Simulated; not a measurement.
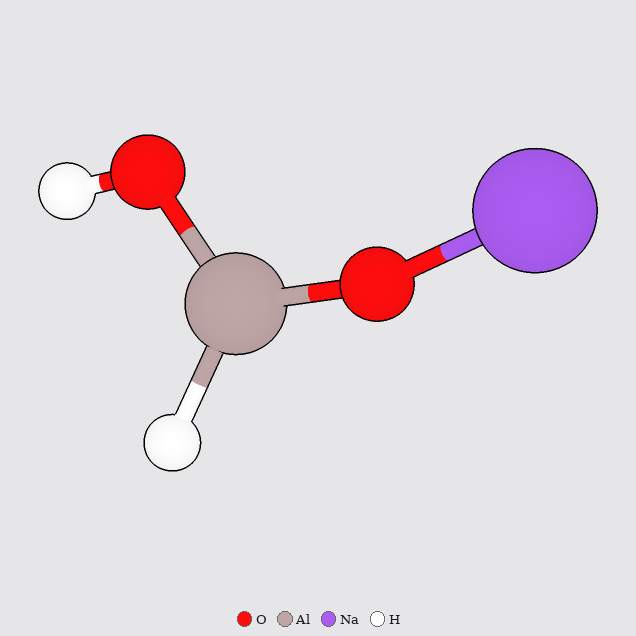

Computed geometry: PBE-D4/def2-SVP optimisation. No frequency run is at hand to confirm it as a minimum. Level of theory: RKS PBE-D4/def2-SVP.

Computed properties:

The species is AlH2NaO2.
- dipole moment: 7.63 D

The run behind this (6 atoms in its input) took 24 s of wall time on 2 threads of Arm Neoverse V1. The host was shared, and the program was a development build.
